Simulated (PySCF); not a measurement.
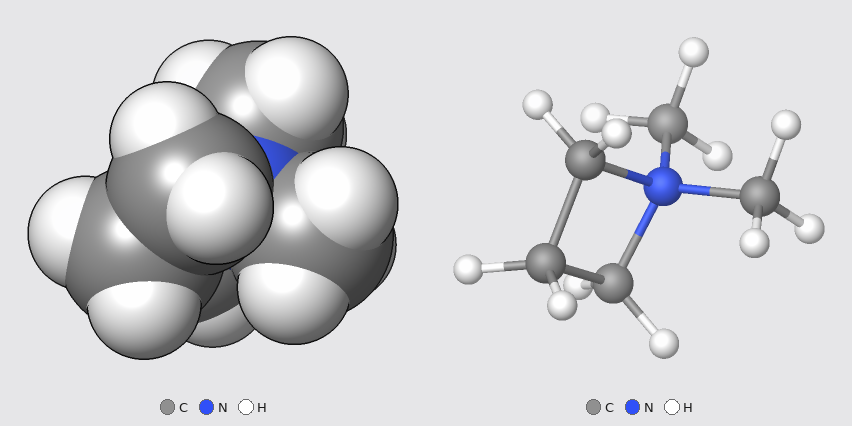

The same structure drawn twice, from different directions.

Charge +1, singlet. Computed geometry: PBE0-D3(BJ)/def2-SVP optimisation. No frequency run is at hand to confirm it as a minimum.

What does the picture show?

It has 18 atoms: 5 carbon, 12 hydrogen and 1 nitrogen (C₅H₁₂N⁺). Its SMILES string is `C[N+]1(C)CCC1`. Independent rings (smallest set): 1 of 4 members. This geometry has Cs symmetry. Coordination, clear cases only: 2 C tetrahedral.

The parts below concern this one geometry. Atoms keep their numbers from picture to picture.

### Shape

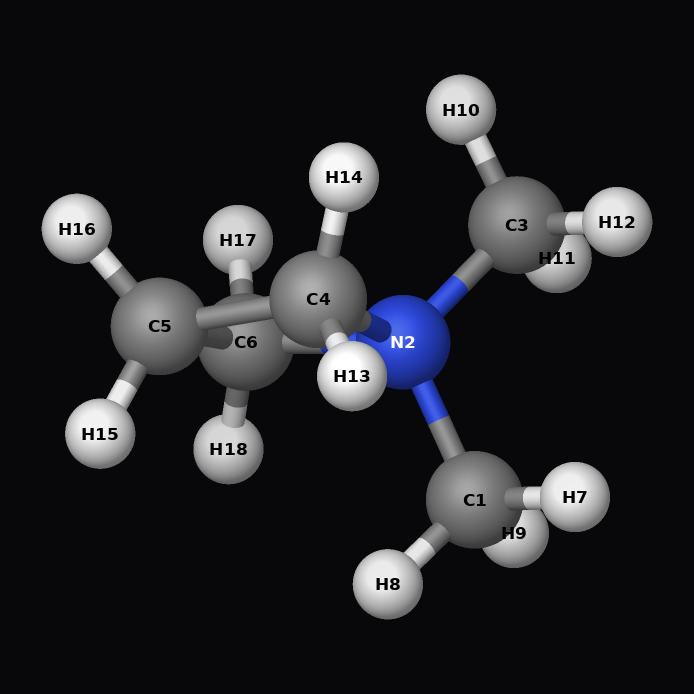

The atoms are numbered. No frequency run is at hand to confirm it as a minimum.

Estimate the angles C1–N2–C3, N2–C1–H7, N2–C1–H8, N2–C3–H10, N2–C4–H13, N2–C4–H14, C3–N2–C4, C4–N2–C6, C4–C5–C6, C4–C5–H15, C4–C5–H16, C5–C4–H13.

```csv
angle,degrees
C1–N2–C3,110.9
N2–C1–H7,109.1
N2–C1–H8,109.4
N2–C3–H10,109.4
N2–C4–H13,111.6
N2–C4–H14,109.7
C3–N2–C4,115.2
C4–N2–C6,88.6
C4–C5–C6,88.2
C4–C5–H15,114.0
C4–C5–H16,115.5
C5–C4–H13,118.3
```

### Levels of theory compared

No frequency run is at hand to confirm it as a minimum. Program: PySCF 2.14.0.

Compare HOMO–LUMO gap (eV), HOMO energy (eV) at these levels: BHandHLYP/aug-pcX-1 (pcseg-1 on H); CAM-B3LYP/def2-SVPD; CAM-B3LYP/def2-SVPD in dimethylsulfoxide (IEF-PCM); CAM-B3LYP/def2-SVPD in water (IEF-PCM); PBE0/pcSseg-1 in dimethylsulfoxide (IEF-PCM); PBE0/pcSseg-1 in water (IEF-PCM).

```
                                             level  HOMO–LUMO gap (eV)  HOMO energy (eV)
                BHandHLYP/aug-pcX-1 (pcseg-1 on H)               12.67            −15.89
                               CAM-B3LYP/def2-SVPD               12.90            −15.91
CAM-B3LYP/def2-SVPD in dimethylsulfoxide (IEF-PCM)               12.71            −11.43
            CAM-B3LYP/def2-SVPD in water (IEF-PCM)               12.70            −11.40
      PBE0/pcSseg-1 in dimethylsulfoxide (IEF-PCM)               10.86            −10.03
                  PBE0/pcSseg-1 in water (IEF-PCM)               10.86             −9.99
```

### Ring current

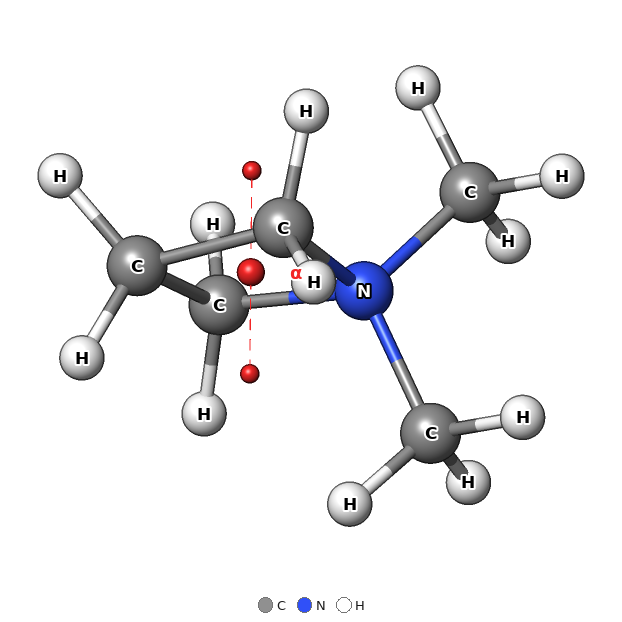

The small points mark where nucleus-independent chemical shifts (NICS) were computed: at the centre of each lettered ring and 1 Å above and below it. No frequency run is at hand to confirm it as a minimum. Properties computed with GIAO PBE0/pcSseg-1 NMR shielding, non-relativistic, IEF-PCM dimethylsulfoxide (PySCF 2.14.0).

Give NICS(0), NICS(1) and the out-of-plane component NICS(1)zz for each ring (means of the two sides).

| ring | members | NICS(0) | NICS(1) | NICS(1)zz |
| --- | --- | --- | --- | --- |
| α | C3N | −2.6 | 0.1 | 3.1 |

Values in ppm.

### NMR shielding

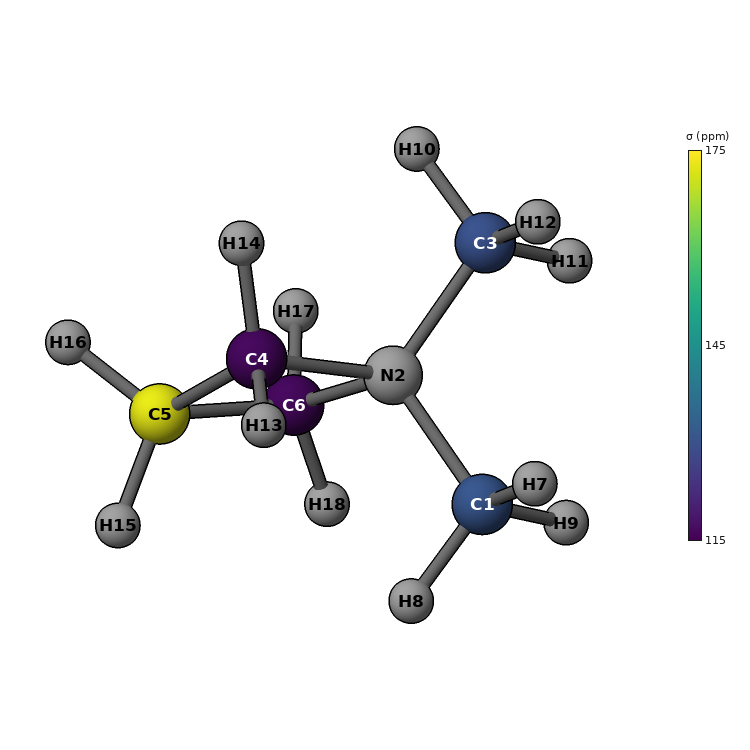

Atoms are coloured by their isotropic NMR shieldings (C only, the others grey). No frequency run is at hand to confirm it as a minimum. Method: GIAO PBE0/pcSseg-1 NMR shielding, non-relativistic, IEF-PCM water (PySCF 2.14.0).

Give the isotropic NMR shieldings of the C atoms atom by atom.

```tsv
atom	σ (ppm)
C1	131.1
C3	130.0
C4	116.5
C5	172.2
C6	116.4
```

### Polarisability

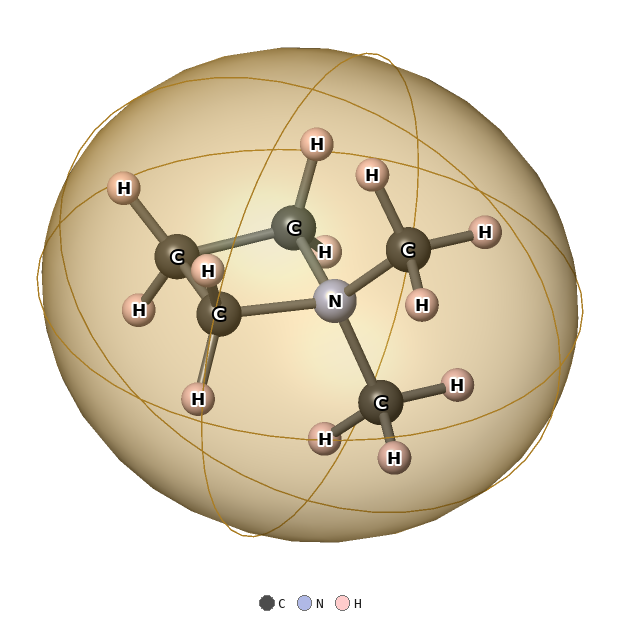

The ellipsoid shows the static dipole polarisability: its half-axes are proportional to the principal values. No frequency run is at hand to confirm it as a minimum. Method: CAM-B3LYP/def2-SVPD (PySCF 2.14.0).

> Give the principal values, the mean and the anisotropy.

Principal values 57.4, 57.9, 64.2 bohr³; mean 59.8 bohr³ (8.87 Å³); anisotropy 6.6 bohr³, so the longest axis is 1.12 times the shortest.

Run times: 7 timed runs behind this (inputs of 18 atoms) needed 30 to 58 s of wall time each (median 44 s), on one thread (processor not recorded). For example: PBE0/pcSseg-1 NMR shielding (2 runs), 30 to 32 s each; PBE0-D3(BJ)/def2-SVP geometry optimisation, 44 s; TDDFT CAM-B3LYP/def2-SVPD (3 runs), 56 to 58 s each. The times give a sense of scale, and aren't a controlled comparison.
